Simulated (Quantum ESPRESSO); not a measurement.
# Ga K-edge XANES of LaGaO3 (Pm-3m)

What does one-electron theory with a core hole give for the Ga K edge of LaGaO3 (Pm-3m)?

Main program and level: Quantum ESPRESSO 7.5; X-ray absorption near-edge structure, plane-wave PAW LDA, one-electron final states by a Lanczos continued fraction, without spin-orbit coupling.

**1. Set-up**

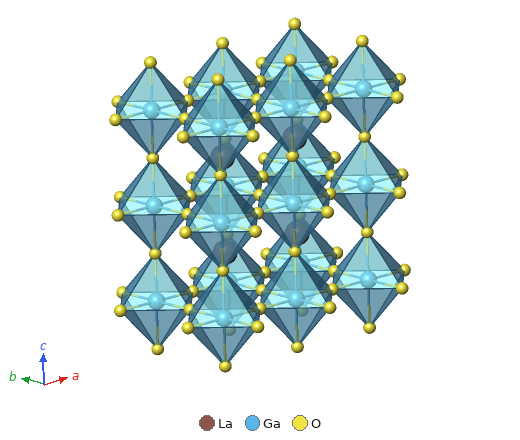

Start, viewed from a free direction; lanthanum brown, gallium blue, oxygen yellow. 2×1×2 cells are drawn. Some periodic images of atoms are drawn too.

**2. The field without a hole**

The ground state comes first: it tells whether the system has a gap, which decides how the excited electron is treated.

Contents of scf.in:

```
&control
   calculation='scf', prefix='x', pseudo_dir='../pp', outdir='tmp', tprnfor=.true.
/
&system
   ibrav=0, nat=5, ntyp=3, nbnd=26
   ecutwfc=75, ecutrho=560
   occupations='smearing', smearing='mv', degauss=0.015
/
&electrons
   conv_thr=5.0e-08, electron_maxstep=120
   mixing_beta=0.5
/
ATOMIC_SPECIES
La 1.0 La.lda-spfn-kjpaw.UPF
Ga3 1.0 Ga.lda-dnl-kjpaw.UPF
O 1.0 O.lda-n-kjpaw.UPF
CELL_PARAMETERS angstrom
  3.91345600 0.00000000 0.00000000
  0.00000000 3.91345600 0.00000000
  0.00000000 0.00000000 3.91345600
ATOMIC_POSITIONS crystal
La   0.50000000 0.50000000 0.50000000
Ga3  0.00000000 0.00000000 0.00000000
O    0.50000000 0.00000000 0.00000000
O    0.00000000 0.00000000 0.50000000
O    0.00000000 0.50000000 0.00000000
K_POINTS automatic
7 7 7 0 0 0
```

Contents of La.lda-spfn-kjpaw.ld1.in:

```
&input
   title='La', zed=57., rel=1, iswitch=3, dft='PZ',
   config='[Xe] 4f0.0 5d1.0 6s1.5 6p0.5'
/
&inputp
   file_pseudopw='La.lda-spfn-kjpaw.UPF', author='',
   lpaw=.true.,
   pseudotype=3,
   lloc=-1,
   rcloc=2.0,
   which_augfun='PSQ',
   rmatch_augfun_nc=.true.,
   nlcc=.true.,
   new_core_ps=.true.,
   rcore=1.1,
   tm=.true.,
   lgipaw_reconstruction=.true., use_paw_as_gipaw=.true.
/
8
5S  1  0  2.00  0.00  1.60  1.70  0.0
6S  2  0  1.50  0.00  1.60  1.70  0.0
5P  2  1  6.00  0.00  1.60  2.00  0.0
6P  3  1  0.50  0.00  1.60  2.00  0.0
5D  3  2  1.00  0.00  1.60  2.00  0.0
5D  3  2 -2.00  2.00  1.60  2.00  0.0
4F  4  3  0.00  0.00  1.00  1.50  0.0
4F  4  3 -2.00  0.20  1.00  1.50  0.0
```

Contents of Ga.lda-dnl-kjpaw.ld1.in:

```
&input
   title='Ga', zed=31., rel=1, iswitch=3, dft='PZ',
   config='[Ar] 4s2 4p1 3d10'
/
&inputp
   file_pseudopw='Ga.lda-dnl-kjpaw.UPF', author='',
   lpaw=.true.,
   pseudotype=3,
   lloc=-1,
   rcloc=1.9,
   which_augfun='PSQ',
   rmatch_augfun_nc=.true.,
   nlcc=.true.,
   new_core_ps=.true.,
   rcore=1.1,
   tm=.true.,
   lgipaw_reconstruction=.true., use_paw_as_gipaw=.true.
/
6
4S  1  0  2.00  0.00  1.30  2.20  0.0
4S  1  0  0.00  6.10  1.30  2.20  0.0
4P  2  1  1.00  0.00  1.30  2.20  0.0
4P  2  1  0.00  6.30  1.30  2.20  0.0
3D  3  2 10.00  0.00  1.30  1.70  0.0
3D  3  2  0.00 -1.30  1.30  1.70  0.0
```

Contents of O.lda-n-kjpaw.ld1.in:

```
&input
   title='O', zed=8., rel=1, iswitch=3, dft='PZ',
   config='[He] 2s2 2p4'
/
&inputp
   file_pseudopw='O.lda-n-kjpaw.UPF', author='',
   lpaw=.true.,
   pseudotype=3,
   lloc=-1,
   rcloc=1.1,
   which_augfun='PSQ',
   rmatch_augfun_nc=.true.,
   nlcc=.true.,
   new_core_ps=.true.,
   rcore=0.7,
   tm=.true.,
   lgipaw_reconstruction=.true., use_paw_as_gipaw=.true.
/
4
2S  1  0  2.00  0.00  1.00  1.30  0.0
2S  1  0  0.00  1.00  1.00  1.30  0.0
2P  2  1  4.00  0.00  0.90  1.35  0.0
2P  2  1  0.00  0.05  0.90  1.35  0.0
```

Run with:

```bash
> OMP_NUM_THREADS=1 mpirun --oversubscribe --bind-to none -np 4 pw.x -nk 4 -in scf.in > scf.out
```

The program printed:

```text
     [... banner and references ...]
using ibrav=0 with symmetry is DISCOURAGED, use correct ibrav instead

     G-vector sticks info
     --------------------

     Using Slab Decomposition

     bravais-lattice index     =            0
     lattice parameter (alat)  =       7.3954  a.u.
     unit-cell volume          =     404.4622 (a.u.)^3
     number of atoms/cell      =            5
     number of atomic types    =            3
     number of electrons       =        42.00
     number of Kohn-Sham states=           26
     kinetic-energy cutoff     =      75.0000  Ry
     charge density cutoff     =     560.0000  Ry
     scf convergence threshold =      5.0E-08
     mixing beta               =       0.5000
     number of iterations used =            8  plain     mixing
     Exchange-correlation= SLA  PZ   NOGX NOGC
                           (   1   1   0   0   0   0   0)

     celldm(1)=   7.395360  celldm(2)=   0.000000  celldm(3)=   0.000000
     celldm(4)=   0.000000  celldm(5)=   0.000000  celldm(6)=   0.000000

     crystal axes: (cart. coord. in units of alat)
               a(1) = (   1.000000   0.000000   0.000000 )
               a(2) = (   0.000000   1.000000   0.000000 )
               a(3) = (   0.000000   0.000000   1.000000 )

     reciprocal axes: (cart. coord. in units 2 pi/alat)
               b(1) = (  1.000000  0.000000  0.000000 )
               b(2) = (  0.000000  1.000000  0.000000 )
               b(3) = (  0.000000  0.000000  1.000000 )

     PseudoPot. #1 for La:     Pseudo is Projector augmented-wave + core cor, Zval = 11.0

     PseudoPot. #2 for Ga:     Pseudo is Projector augmented-wave + core cor, Zval = 13.0

     ../pp/O.lda-n-kjpaw.UPF
     Pseudo is Projector augmented-wave + core cor, Zval =  6.0
     Shape of augmentation charge: PSQ
     Using radial grid of 1095 points,  4 beta functions with:
                l(1) =   0
                l(2) =   0
                l(3) =   1
                l(4) =   1
     Q(r) pseudized with 0 coefficients

     atomic species   valence    mass     pseudopotential
     La               11.00     1.00000     La( 1.00)
     Ga3              13.00     1.00000     Ga( 1.00)
     O                 6.00     1.00000     O ( 1.00)

     48 Sym. Ops., with inversion, found

   Cartesian axes

     site n.     atom                  positions (alat units)
         1        La     tau(   1) = (   0.5000000   0.5000000   0.5000000  )
         2        Ga3    tau(   2) = (   0.0000000   0.0000000   0.0000000  )
         3        O      tau(   3) = (   0.5000000   0.0000000   0.0000000  )
         4        O      tau(   4) = (   0.0000000   0.0000000   0.5000000  )
         5        O      tau(   5) = (   0.0000000   0.5000000   0.0000000  )

     number of k points=    20  Marzari-Vanderbilt smearing, width (Ry)=  0.0150
                       cart. coord. in units 2pi/alat
        k(    1) = (   0.0000000   0.0000000   0.0000000), wk =   0.0058309
        k(    2) = (   0.0000000   0.0000000   0.1428571), wk =   0.0349854
        k(    3) = (   0.0000000   0.0000000   0.2857143), wk =   0.0349854
        k(    4) = (   0.0000000   0.0000000   0.4285714), wk =   0.0349854
        k(    5) = (   0.0000000   0.1428571   0.1428571), wk =   0.0699708
[...]
k(   18) = (   0.2857143   0.2857143   0.4285714), wk =   0.1399417
        k(   19) = (   0.2857143   0.4285714   0.4285714), wk =   0.1399417
        k(   20) = (   0.4285714   0.4285714   0.4285714), wk =   0.0466472

     Dense  grid:    90447 G-vectors     FFT dimensions: (  60,  60,  60)

     Smooth grid:    35513 G-vectors     FFT dimensions: (  45,  45,  45)

     Initial potential from superposition of free atoms

     starting charge      41.9712, renormalised to      42.0000
     Starting wfcs are   41 randomized atomic wfcs
     Checking if some PAW data can be deallocated...

[...]
estimated scf accuracy    <       0.39194237 Ry

     iteration #  3     ecut=    75.00 Ry     beta= 0.50
     Davidson diagonalization with overlap
     ethr =  9.33E-04,  avg # of iterations =  2.1

     total energy              =    -840.42038842 Ry
     estimated scf accuracy    <       0.05450473 Ry

     iteration #  4     ecut=    75.00 Ry     beta= 0.50
     Davidson diagonalization with overlap
     ethr =  1.30E-04,  avg # of iterations =  5.3

     total energy              =    -840.46814206 Ry
     estimated scf accuracy    <       0.07287935 Ry

     iteration #  5     ecut=    75.00 Ry     beta= 0.50
     Davidson diagonalization with overlap
     ethr =  1.30E-04,  avg # of iterations =  1.6

     total energy              =    -840.46008125 Ry
     estimated scf accuracy    <       0.02499543 Ry

[...]
c_bands:  1 eigenvalues not converged
[...]
c_bands:  1 eigenvalues not converged
[...]
c_bands:  1 eigenvalues not converged
[...]
total energy              =    -840.47294841 Ry
[...]
iteration # 18     ecut=    75.00 Ry     beta= 0.50
     Davidson diagonalization with overlap
     ethr =  2.22E-10,  avg # of iterations =  1.1

     total energy              =    -840.47294835 Ry
     estimated scf accuracy    <       0.00000009 Ry

     iteration # 19     ecut=    75.00 Ry     beta= 0.50
     Davidson diagonalization with overlap
     ethr =  2.19E-10,  avg # of iterations =  6.5

     total energy              =    -840.47294840 Ry
     estimated scf accuracy    <       0.00000006 Ry

     iteration # 20     ecut=    75.00 Ry     beta= 0.50
     Davidson diagonalization with overlap
     ethr =  1.36E-10,  avg # of iterations =  1.4

     End of self-consistent calculation

          k = 0.0000 0.0000 0.0000 (  4385 PWs)   bands (ev):

   -19.7782  -6.7311  -5.3108  -5.3108  -3.2622  -3.2622  -3.2622  -1.4543
    -1.4543  -1.4543  -0.4246  -0.4246   6.5147   6.5147   6.5147   9.6775
     9.6775   9.6775  10.7025  10.7025  10.7025  14.2341  14.2341  14.2842
    15.0770  15.2716

          k = 0.0000 0.0000 0.1429 (  4449 PWs)   bands (ev):

   -19.7672  -6.7658  -5.3820  -5.3028  -3.2450  -3.2450  -3.0970  -1.4540
    -1.4534  -1.4534  -0.6156  -0.4221   6.4965   6.4965   6.6023   9.4211
[...]
15.0576  15.2423

          k = 0.0000 0.0000 0.2857 (  4432 PWs)   bands (ev):

[...]
15.1898  15.1908

          k = 0.0000 0.0000 0.4286 (  4428 PWs)   bands (ev):

[...]
15.1633  15.1633

          k = 0.0000 0.1429 0.1429 (  4435 PWs)   bands (ev):

[...]
15.1803  15.2357

[...]
k = 0.2857 0.2857 0.4286 (  4437 PWs)   bands (ev):

[...]
15.0660  15.1801

          k = 0.2857 0.4286 0.4286 (  4463 PWs)   bands (ev):

[...]
15.0872  15.2259

          k = 0.4286 0.4286 0.4286 (  4446 PWs)   bands (ev):

   -19.6315  -5.5611  -5.3496  -5.3496  -3.6832  -3.6832  -3.5105  -1.7688
    -1.7688  -1.4540  -1.4419  -1.4419   2.8740   8.6819   8.8554   8.8554
    10.5324  10.5324  10.8609  10.8609  10.8837  14.9605  14.9605  14.9756
    15.1236  15.2988

     the Fermi energy is    12.4448 ev

!    total energy              =    -840.47294837 Ry
     total all-electron energy =    -21306.077037 Ry
     estimated scf accuracy    <       0.00000004 Ry
     smearing contrib. (-TS)   =       0.00000000 Ry
     internal energy E=F+TS    =    -840.47294837 Ry

     The total energy is F=E-TS. E is the sum of the following terms:
     one-electron contribution =    -111.56727656 Ry
     hartree contribution      =      94.94656352 Ry
     xc contribution           =    -137.17283459 Ry
     ewald contribution        =    -237.98673365 Ry
     one-center paw contrib.   =    -448.69266710 Ry

     convergence has been achieved in  20 iterations

     Forces acting on atoms (cartesian axes, Ry/au):

     atom    1 type  1   force =     0.00000000    0.00000000    0.00000000
     atom    2 type  2   force =     0.00000000    0.00000000    0.00000000
     atom    3 type  3   force =     0.00000000    0.00000000    0.00000000
     atom    4 type  3   force =     0.00000000    0.00000000    0.00000000
     atom    5 type  3   force =     0.00000000    0.00000000    0.00000000

     Total force =     0.000000     Total SCF correction =     0.000000

     XML data file, charge density, pseudopotentials, collected wavefunctions

=------------------------------------------------------------------------------=
   JOB DONE.
=------------------------------------------------------------------------------=
```

Elapsed: 29 s, on 4 MPI ranks of Intel Xeon 6975P-C (Granite Rapids), shared host; peak memory 0.33 GiB.

Absorbing atoms carry a label of their own (element plus a letter or digit), as the spectrum program needs them as separate species.

The mesh shows a gap of 3.34 eV, so the hole is first treated in a charged cell, without the excited electron.

**3. Spectrum without a core hole, Ga atom 2**

Without a hole the spectrum is the empty density of states of the right symmetry on the absorber, weighted by matrix elements. It needs only the small cell and serves as the baseline.

The absorber has 6 O at 1.96 Å (octahedral, site symmetry m-3m).

Contents of xspectra.in:

```
&input_xspectra
   calculation='xanes_dipole', edge='K'
   prefix='x', outdir='tmp', xiabs=2, xe0=12.5638
   xonly_plot=.false., x_save_file='xanes.sav'
   xniter=3000, xcheck_conv=20, xerror=0.005
   xcoordcrys=.false., xepsilon(1)=1, xepsilon(2)=0, xepsilon(3)=0
/
&plot
   xnepoint=413, xemin=-10, xemax=45, terminator=.true., cut_occ_states=.true.
   xgamma=0.4
/
&pseudos
   filecore='../Ga.wfc'
/
&cut_occ
   cut_desmooth=0.1, cut_stepl=0.05, cut_stepu=0.05, cut_ierror=1e-5
/
5 5 5 0 0 0
```

Run with:

```bash
> OMP_NUM_THREADS=1 mpirun --oversubscribe --bind-to none -np 4 xspectra.x -nk 4 -in xspectra.in > xspectra.out
```

The program printed:

```text
     [... banner and references ...]
Reading input_file

     calculation: xanes_dipole

     xepsilon  [cartesian coordinates]:   1.000000   0.000000   0.000000

     xonly_plot: FALSE
        => complete calculation: Lanczos + spectrum plot

     filecore (core-wavefunction file): ../Ga.wfc

     main plot parameters:
        cut_occ_states: TRUE
        gamma_mode:  constant
        -> using xgamma [eV]:  0.40
        xemin [eV]: -10.00
        xemax [eV]:  45.00
        xnepoint:  413
        xe0 [eV]:  12.563800 (energy zero read in input file)

[...]
x_save_file name:
     ->  xanes.sav
     x_save_file version:  2

     ... End STEP 1 ...

     ... Begin STEP 2 ...

     The spectrum is calculated using the following parameters:
        xe0 [eV]:   12.5638
        the occupied states are elimintate from the spectrum
        xemin [eV]: -10.00
        xemax [eV]:  45.00
        xnepoint:  413
        constant broadening parameter [eV]:    0.400
        Core level energy [eV]: -0.1037E+05
         (from electron binding energy of neutral atoms in X-ray data booklet)

     Cross-section successfully written in xanes.dat

     ... End STEP 2 ...

                                END JOB XSpectra
```

Elapsed: 25 s, on 4 MPI ranks; peak memory 0.28 GiB.

The core hole lives too briefly for so narrow a line (tabulated full width 1.8 eV). The run keeps xgamma small, and the tables are broadened afterwards: Lorentzian half width 0.91 eV up to 4 eV, rising linearly to 1.75 eV at 25 eV (not a setting of the program: the run's 0.4 eV curve was folded afterwards with a further Lorentzian).

The Ga K spectrum, Ga atom 2, no core hole (energy from the lowest empty level; intensity scaled to a mean of 1 over the first 20 eV; folded afterwards to Lorentzian half width 0.91 eV up to 4 eV, rising linearly to 1.75 eV at 25 eV; the points at xe0, where the cut of filled states can leave a spike, are interpolated):

| E (eV) | intensity |
| --- | --- |
| -2.0 | 0.07 |
| -0.5 | 0.09 |
| 1.0 | 0.16 |
| 2.5 | 0.27 |
| 4.0 | 0.41 |
| 5.5 | 0.55 |
| 7.0 | 0.94 |
| 8.5 | 2.10 |
| 10.0 | 2.19 |
| 11.5 | 1.77 |
| 13.0 | 1.10 |
| 14.5 | 0.89 |
| 16.0 | 0.87 |
| 17.5 | 0.96 |
| 19.0 | 0.95 |
| 20.5 | 0.88 |
| 22.0 | 0.90 |
| 23.5 | 1.01 |
| 25.0 | 0.91 |
| 26.5 | 0.80 |
| 28.0 | 0.70 |
| 29.5 | 0.66 |
| 31.0 | 0.64 |

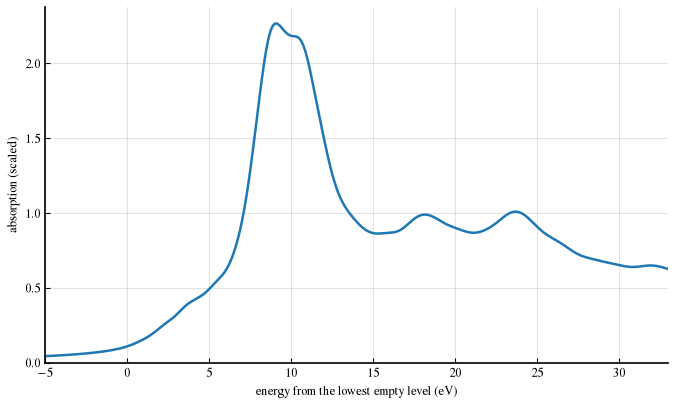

The Ga K edge, Ga atom 2, no core hole: main maxima at 9.0, 18.2 and 23.7 eV.

Main maxima below 30 eV (height): 9.0 eV (2.27), 18.2 eV (0.99) and 23.7 eV (1.01). A K edge sees empty p states on the absorber.

**4. Reference energy of the supercell**

The photon energy needs a difference of total energies, so the cell and mesh of the coming hole run are first run without a hole.

Contents of scf.in:

```
&control
   calculation='scf', prefix='x', pseudo_dir='../pp', outdir='tmp', tprnfor=.true.
/
&system
   ibrav=0, nat=10, ntyp=3, nbnd=46
   ecutwfc=75, ecutrho=560
   occupations='fixed'
/
&electrons
   conv_thr=1.0e-07, electron_maxstep=120
   mixing_beta=0.5
/
ATOMIC_SPECIES
La 1.0 La.lda-spfn-kjpaw.UPF
Ga 1.0 Ga.lda-dnl-kjpaw.UPF
O 1.0 O.lda-n-kjpaw.UPF
CELL_PARAMETERS angstrom
  3.91345600 0.00000000 3.91345600
  0.00000000 3.91345600 3.91345600
  -3.91345600 0.00000000 3.91345600
ATOMIC_POSITIONS crystal
La   0.25000000 0.50000000 0.75000000
La   0.75000000 0.50000000 0.25000000
Ga   0.00000000 0.00000000 0.00000000
Ga   0.50000000 0.00000000 0.50000000
O    0.25000000 0.00000000 0.75000000
O    0.75000000 0.00000000 0.25000000
O    0.25000000 0.00000000 0.25000000
O    0.75000000 0.00000000 0.75000000
O    0.75000000 0.50000000 0.75000000
O    0.25000000 0.50000000 0.25000000
K_POINTS automatic
5 5 5 0 0 0
```

Run with:

```bash
> OMP_NUM_THREADS=1 mpirun --oversubscribe --bind-to none -np 4 pw.x -nk 4 -in scf.in > scf.out
```

The program printed:

```text
     [... banner and references ...]
[banner, memory and clock lines left out]
Found identity + ( -0.5000  0.0000  0.5000) symmetry
     This is a supercell, fractional translations are disabled
     using ibrav=0 with symmetry is DISCOURAGED, use correct ibrav instead

     G-vector sticks info

     bravais-lattice index     =            0
     lattice parameter (alat)  =      10.4586  a.u.
     unit-cell volume          =     808.9245 (a.u.)^3
     number of atoms/cell      =           10
[...]
atom    2 type  1   force =    -0.00000000    0.00000000   -0.00000000
     atom    3 type  2   force =    -0.00000000    0.00000000   -0.00000000
[...]
atom    9 type  3   force =     0.00000000    0.00000247    0.00000000
     atom   10 type  3   force =     0.00000000   -0.00000247    0.00000000

     Total force =     0.000006     Total SCF correction =     0.000019
     SCF correction compared to forces is large: reduce conv_thr to get better values

     XML data file, charge density, pseudopotentials, collected wavefunctions
[key lines of the parts left out:]
!    total energy              =   -1680.94589185 Ry
convergence has been achieved in  32 iterations
```

The job ended after 1.7 min (4 MPI ranks; peak memory 0.61 GiB).

Reference energy: -579767.892 eV with the cores included.

(Part 1 of 3 ends here.)

[Banner, clock and machine lines of the logs are left out without a mark of their own.]

[Logs are printed without paths, hosts, clocks, repeated set-up lines and the standing remarks that a program may print on its own settings, such as how far it seeks lower states.]

[Hosts, paths, dates, database ids (printed as entryN), source tags and the programs' standing remarks are cut or masked in the printed files.]

[Lists of maxima count a maximum above −3 eV only where it reaches 4 % of the highest in the window and stands out from its surroundings by 2 % of it (1.5 % where it reaches 55 %); shoulders and weaker maxima are passed over, and of the rest the first, up to two pre-edge ones and the few strongest are named.]
